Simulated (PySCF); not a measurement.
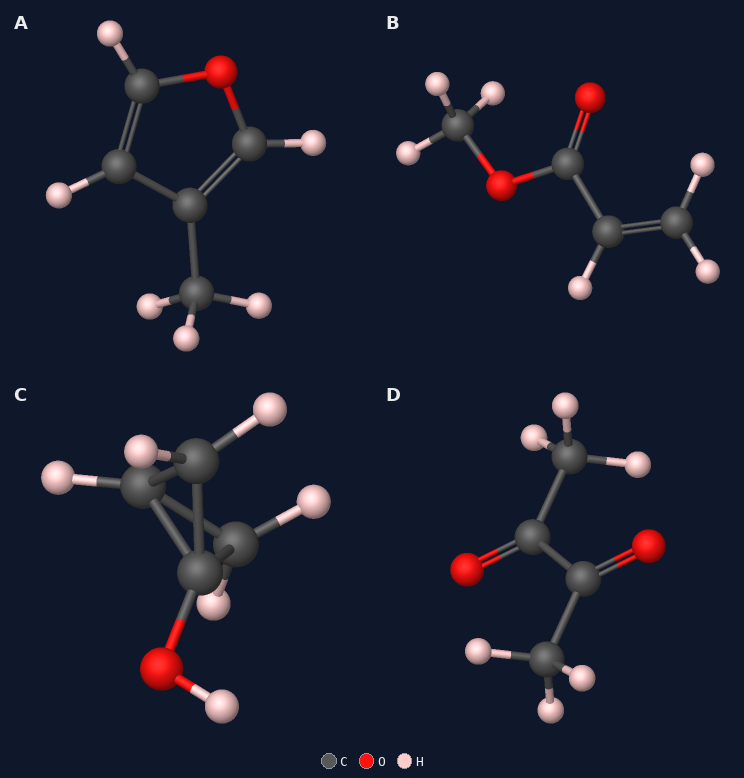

The picture comes from a calculation with PySCF.

```xyz
12
charge 0, multiplicity 1
C     2.4774   -0.3353    0.1065
C     1.2183   -0.7716    0.0476
C     0.0884    0.1878    0.0689
O     0.1858    1.3858    0.1573
O    -1.0850   -0.4514   -0.0266
C    -2.2364    0.3714   -0.0162
H     2.6750    0.7387    0.1743
H     3.3262   -1.0227    0.0906
H     0.9656   -1.8327   -0.0192
H    -2.3346    0.8953    0.9469
H    -2.1866    1.1278   -0.8133
H    -3.0942   -0.2929   -0.1728
```

### Which panel shows the molecule in this file?

B. The file holds C4H6O2, `C=CC(=O)OC`.

Time and hardware: 4 timed runs behind this (inputs of 11 to 12 atoms) needed 23 to 59 s of wall time each, on one thread of Arm Neoverse V1 or Arm Neoverse V2. The hosts were shared with other jobs, which can slow a run.
